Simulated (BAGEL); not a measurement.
# CH7AlN− (SMILES C[NH][AlH3-]) at RI-MP2/cc-pVDZ (density fitting with qzvpp-jkfit)

What is the energy change on altering one bond length of CH7AlN− at RI-MP2/cc-pVDZ (density fitting with qzvpp-jkfit)? 

Program for the calculation: BAGEL 1.2.2.

4 further runs of the same task are left out: 3 that didn't finish, 1 set aside as unsound or not needed.

## 1. The system as given

CH7AlN− has 10 atoms, charge -1, and is taken as a singlet. SMILES: `C[NH][AlH3-]`. The shape comes from GFN2-xTB, which is rough for such elements, and wasn't checked as a minimum.

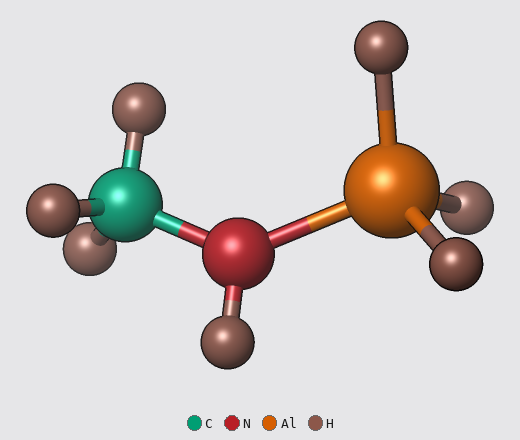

Viewed from a chosen angle; carbon teal, nitrogen red, aluminium orange, hydrogen brown.

## 2. A single-point energy at RI-MP2/cc-pVDZ (density fitting with qzvpp-jkfit)

The input, mp2.json:

```json
{ "bagel" : [

{
  "title" : "molecule",
  "basis" : "cc-pvdz.json",
  "df_basis" : "qzvpp-jkfit",
  "angstrom" : "true",
  "geometry" : [
    { "atom" : "C", "xyz" : [      -0.123090,       0.632070,      -1.350150 ] },
    { "atom" : "N", "xyz" : [      -0.545150,       0.059290,      -0.102870 ] },
    { "atom" : "Al", "xyz" : [       0.365670,      -0.636120,       1.341020 ] },
    { "atom" : "H", "xyz" : [      -0.439620,       0.042860,      -2.233040 ] },
    { "atom" : "H", "xyz" : [      -0.497040,       1.662550,      -1.503560 ] },
    { "atom" : "H", "xyz" : [       0.966450,       0.671300,      -1.351810 ] },
    { "atom" : "H", "xyz" : [      -1.561440,       0.035010,      -0.063020 ] },
    { "atom" : "H", "xyz" : [       0.643850,      -2.221140,       1.133870 ] },
    { "atom" : "H", "xyz" : [      -0.587960,      -0.390840,       2.634380 ] },
    { "atom" : "H", "xyz" : [       1.778340,       0.145010,       1.495190 ] }
  ]
},

{
  "title" : "hf",
  "charge" : -1
},

{
  "title" : "mp2",
  "charge" : -1,
  "ncore" : 7
}

]}
```

The basis set cc-pVDZ is read from a file made from the Basis Set Exchange's data (not shown).

Started as:

```sh
BAGEL_NUM_THREADS=1 BAGEL mp2.json > mp2.out
```

The log of the run:

```text
* using 1 threads per process

  ===============================================================
  ===============================================================

  *** Geometry ***

  { "atom" : "C", "xyz" : [     -0.232606,      1.194439,     -2.551414 ] },
  { "atom" : "N", "xyz" : [     -1.030184,      0.112042,     -0.194396 ] },
  { "atom" : "Al", "xyz" : [      0.691016,     -1.202093,      2.534161 ] },
  { "atom" : "H", "xyz" : [     -0.830761,      0.080994,     -4.219834 ] },
  { "atom" : "H", "xyz" : [     -0.939269,      3.141764,     -2.841317 ] },
  { "atom" : "H", "xyz" : [      1.826326,      1.268573,     -2.554551 ] },
  { "atom" : "H", "xyz" : [     -2.950694,      0.066159,     -0.119091 ] },
  { "atom" : "H", "xyz" : [      1.216700,     -4.197346,      2.142704 ] },
  { "atom" : "H", "xyz" : [     -1.111083,     -0.738581,      4.978257 ] },
  { "atom" : "H", "xyz" : [      3.360576,      0.274029,      2.825500 ] },

  Number of auxiliary basis functions:      406

  Since a DF basis is specified, we compute 2- and 3-index integrals:
    o Being stored without compression. Storage requirement is 0.021 GB

  Number of basis functions:       81
  Number of electrons      :       33

    * METHOD: MOLECULE                             0.13

  *** RHF ***

  === Nuclear Repulsion ===
   106.0421451361

      * DIIS with orbital gradients will be used.

  === RHF iteration (cc-pvdz.json) ===
      0       -338.09190627          0.01900433           0.03
      1       -338.24280393          0.01248629           0.03
      2       -338.31536885          0.00148450           0.03
      3       -338.31702064          0.00029321           0.03
      4       -338.31706890          0.00008845           0.03
      5       -338.31707314          0.00001837           0.03
      6       -338.31707349          0.00000555           0.03
      7       -338.31707353          0.00000100           0.03
      8       -338.31707353          0.00000034           0.03
      9       -338.31707353          0.00000012           0.04
     10       -338.31707353          0.00000004           0.03
     11       -338.31707353          0.00000001           0.03
    * SCF iteration converged.

    * Permanent dipole moment:
           (    0.789679,    -0.879831,     1.851517) a.u.

    * METHOD: HF                                   0.45

  *** RHF ***

  === Nuclear Repulsion ===
   106.0421451361

      * DIIS with orbital gradients will be used.

  === RHF iteration (cc-pvdz.json) ===
      0       -338.31707353          0.00000000           0.03
    * SCF iteration converged.

    * Permanent dipole moment:
           (    0.789679,    -0.879831,     1.851517) a.u.

  === DF-MP2 calculation ===

    * freezing 7 orbitals
    * 3-index integral transformation done
    * assembly done

      MP2 correlation energy:   -0.4127986230      0.02

      MP2 total energy:       -338.7298721522

    * METHOD: MP2                                  0.11

  ===============================================================
```

Run time: 0.94 s. Hardware: 1 thread of AMD EPYC 9R45 (Zen 5), shared host; peak memory 0.094 GiB.

## 3. The distorted shape at the same level

The input, input.json:

```json
{ "bagel" : [

{
  "title" : "molecule",
  "basis" : "cc-pvdz.json",
  "df_basis" : "qzvpp-jkfit",
  "angstrom" : true,
  "geometry" : [
    { "atom" : "C", "xyz" : [   -0.851764,    1.188412,   -2.505291 ] },
    { "atom" : "N", "xyz" : [   -1.273824,    0.615632,   -1.258011 ] },
    { "atom" : "Al", "xyz" : [    0.365670,   -0.636120,    1.341020 ] },
    { "atom" : "H", "xyz" : [   -1.168294,    0.599202,   -3.388181 ] },
    { "atom" : "H", "xyz" : [   -1.225714,    2.218892,   -2.658701 ] },
    { "atom" : "H", "xyz" : [    0.237776,    1.227642,   -2.506951 ] },
    { "atom" : "H", "xyz" : [   -2.290114,    0.591352,   -1.218161 ] },
    { "atom" : "H", "xyz" : [    0.643850,   -2.221140,    1.133870 ] },
    { "atom" : "H", "xyz" : [   -0.587960,   -0.390840,    2.634380 ] },
    { "atom" : "H", "xyz" : [    1.778340,    0.145010,    1.495190 ] }
  ]
},
{ "title" : "hf", "charge" : -1 },
{ "title" : "mp2", "charge" : -1, "ncore" : 7 }

]}
```

The basis set cc-pVDZ is read from a file made from the Basis Set Exchange's data (not shown).

Started as:

```sh
BAGEL_NUM_THREADS=1 BAGEL input.json > input.out
```

The log of the run:

```text
* using 1 threads per process

  ===============================================================
  ===============================================================

  *** Geometry ***

  { "atom" : "C", "xyz" : [     -1.609601,      2.245773,     -4.734314 ] },
  { "atom" : "N", "xyz" : [     -2.407178,      1.163376,     -2.377296 ] },
  { "atom" : "Al", "xyz" : [      0.691016,     -1.202093,      2.534161 ] },
  { "atom" : "H", "xyz" : [     -2.207756,      1.132328,     -6.402734 ] },
  { "atom" : "H", "xyz" : [     -2.316264,      4.193098,     -5.024217 ] },
  { "atom" : "H", "xyz" : [      0.449332,      2.319907,     -4.737451 ] },
  { "atom" : "H", "xyz" : [     -4.327688,      1.117493,     -2.301991 ] },
  { "atom" : "H", "xyz" : [      1.216700,     -4.197346,      2.142704 ] },
  { "atom" : "H", "xyz" : [     -1.111083,     -0.738581,      4.978257 ] },
  { "atom" : "H", "xyz" : [      3.360576,      0.274029,      2.825500 ] },

  Number of auxiliary basis functions:      406

  Since a DF basis is specified, we compute 2- and 3-index integrals:
    o Being stored without compression. Storage requirement is 0.021 GB

  Number of basis functions:       81
  Number of electrons      :       33

    * METHOD: MOLECULE                             0.13

  *** RHF ***

  === Nuclear Repulsion ===
    85.0728135853

      * DIIS with orbital gradients will be used.

  === RHF iteration (cc-pvdz.json) ===
      0       -337.92613201          0.02039893           0.03
      1       -338.05128459          0.01696956           0.03
      2       -338.19817642          0.00169058           0.03
      3       -338.20049673          0.00045990           0.03
      4       -338.20062757          0.00013014           0.03
      5       -338.20064223          0.00003140           0.03
      6       -338.20064428          0.00001042           0.03
      7       -338.20064454          0.00000392           0.03
      8       -338.20064459          0.00000161           0.03
      9       -338.20064460          0.00000066           0.03
     10       -338.20064460          0.00000034           0.03
     11       -338.20064460          0.00000014           0.03
     12       -338.20064460          0.00000004           0.03
     13       -338.20064460          0.00000002           0.03
     14       -338.20064460          0.00000001           0.03
    * SCF iteration converged.

    * Permanent dipole moment:
           (   -0.145506,    -0.004698,     0.080395) a.u.

    * METHOD: HF                                   0.51

  *** RHF ***

  === Nuclear Repulsion ===
    85.0728135853

      * DIIS with orbital gradients will be used.

  === RHF iteration (cc-pvdz.json) ===
      0       -338.20064460          0.00000000           0.03
    * SCF iteration converged.

    * Permanent dipole moment:
           (   -0.145506,    -0.004698,     0.080395) a.u.

  === DF-MP2 calculation ===

    * freezing 7 orbitals
    * 3-index integral transformation done
    * assembly done

      MP2 correlation energy:   -0.4146525338      0.02

      MP2 total energy:       -338.6152971309

    * METHOD: MP2                                  0.09

  ===============================================================
```

It took 0.94 s on 1 thread of AMD EPYC 9R45 (Zen 5), shared host; peak memory 0.094 GiB.

## 4. What came out

Level: RI-MP2/cc-pVDZ (density fitting with qzvpp-jkfit), 7 core orbitals frozen.

| quantity | value |
| --- | --- |
| first shape: total energy | -338.72987 Eh |
| first shape: correlation energy (7 core orbitals frozen) | -412.8 mEh |
| distorted shape: total energy | -338.61530 Eh |
| distorted shape: correlation energy (7 core orbitals frozen) | -414.7 mEh |
| energy change with the N2–Al3 bond stretched from 1.843 to 3.318 Å | 3.118 eV |

With the N2–Al3 bond stretched from 1.843 to 3.318 Å the energy rises by 3.12 eV (72 kcal/mol). The first shape isn't relaxed at this level, so the change isn't measured from a minimum.
